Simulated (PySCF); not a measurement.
**CH₅B₂F₃Si (SMILES BB[SiH2]C(F)(F)F): density, localisation and related maps**

| atom | x (Å) | y (Å) | z (Å) |
| --- | --- | --- | --- |
| B | 1.9083 | 0.7543 | -0.3467 |
| B | 1.2996 | -0.7152 | -0.5313 |
| Si | -0.5555 | -1.1166 | -0.0225 |
| C | -1.4675 | 0.5492 | 0.4628 |
| F | -2.7487 | 0.3931 | 0.8488 |
| F | -0.8476 | 1.1936 | 1.4798 |
| F | -1.4940 | 1.4325 | -0.5632 |
| H | 2.4360 | 1.1111 | 0.6385 |
| H | 1.8459 | 1.5791 | -1.1786 |
| H | 1.8896 | -1.6339 | -0.9635 |
| H | -1.4810 | -1.6345 | -1.0443 |
| H | -0.7838 | -1.9134 | 1.1942 |

Geometry: GFN2-xTB.

All numbers below come from PBE0/pcSseg-1, SCF density, gas phase, non-relativistic (PySCF).

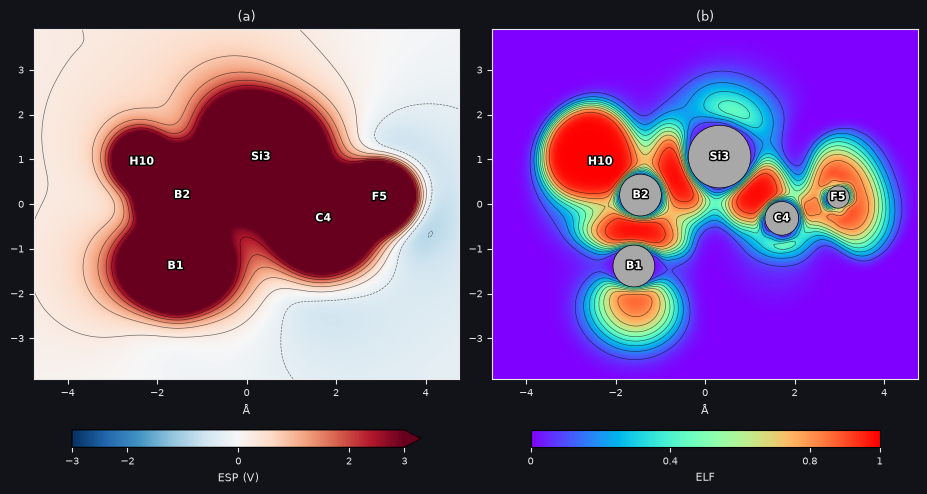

Figure 1. (a) molecular electrostatic potential; (b) electron localisation function on the plane of atoms B2, Si3 and C4. Grey discs cover the atomic cores in the ELF map.

Describe what can be read from this map.

Answer. The section cuts through B, Si, C, F and H sites.
C–F (1.35 Å): the ELF peaks at about 0.85 between the atoms (a shared but strongly polarised pair).
B–B (1.60 Å): the ELF peaks at about 1 between the atoms, as expected for localised, covalent bonding.
C–Si (1.96 Å): the ELF peaks at about 1 between the atoms, as expected for a shared electron pair.
Si–B (1.97 Å): the ELF peaks at about 1 between the atoms (a covalent bond).
B–H (1.17 Å): the ELF climbs to about 1 towards the hydrogen, as it does in any bond to H: a covalent bond by its length.
The ELF also peaks beside F5, away from the bonds: lone-pair regions.
In this plane, outside the dense part of the molecule, the potential is most negative (−0.8 V) near F5.

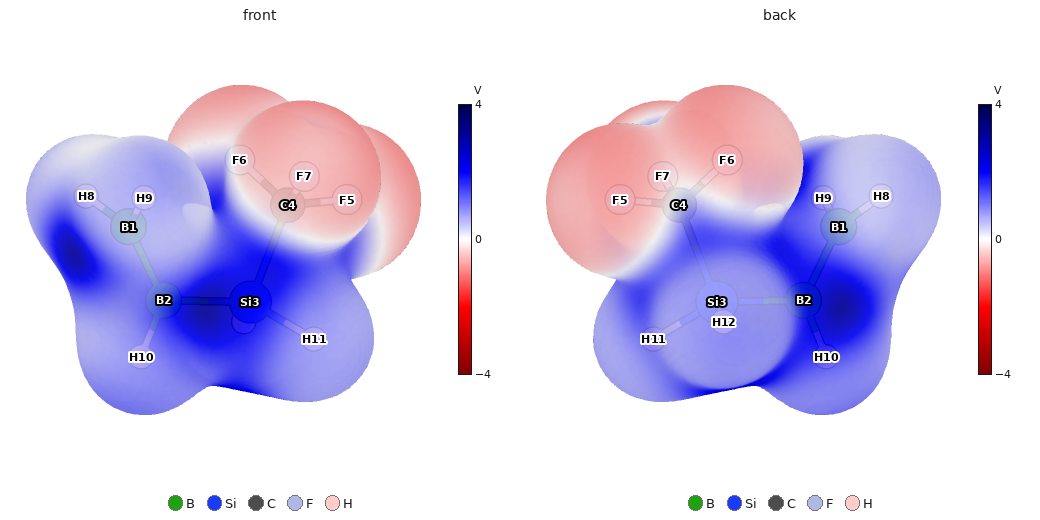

Figure 2. The molecular electrostatic potential painted on the density surface at 0.004 e/bohr³, seen from the front and from behind; red is negative and blue positive.

Describe the electrostatic potential map.

Answer. The most negative region (about −0.8 V) lies over F5, F6 and F7, the most positive (about +2.9 V) over B1 and B2.

The PBE0/pcSseg-1 NMR shielding run behind this (12 atoms in its input) took 37 s of wall time on one thread of Arm Neoverse N1, with a peak memory of 0.71 GiB. The host was shared with other jobs.
